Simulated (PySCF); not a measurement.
```xyz
7
charge 0, multiplicity 1
C    -1.2532   -0.8685    0.6376
C    -0.4602    0.1679    0.4510
Cl   -0.4868    1.7575    1.1045
C     0.7237   -0.0799   -0.2988
N     1.7682   -0.0800   -0.8699
H    -2.0961   -0.7601    1.2412
H    -1.0781   -1.8048    0.1458
```

Geometry: a frame of a GFN2-xTB molecular-dynamics simulation, not a minimum.

Work out the structure from the coordinates.

The molecule is C3H2ClN. As SMILES it reads `C=C(Cl)C#N`. It has no ring. Among its groups: nitrile, alkene, C–Cl bond. Coordination, clear cases only: 2 C trigonal planar.

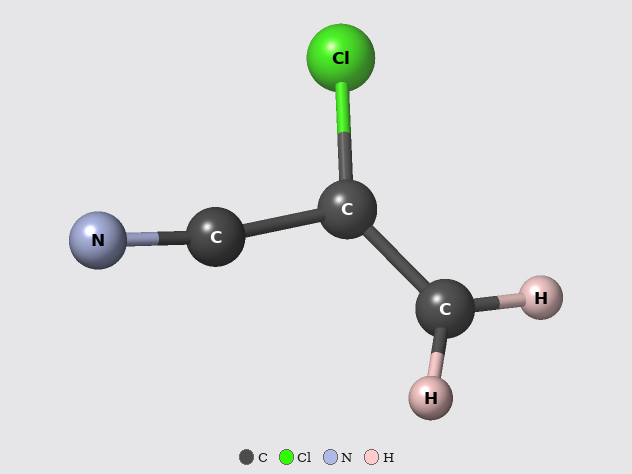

Run time: the TDDFT PBE0/def2-SVPD run behind this (7 atoms in its input) took 21 s of wall time on one thread (processor not recorded).
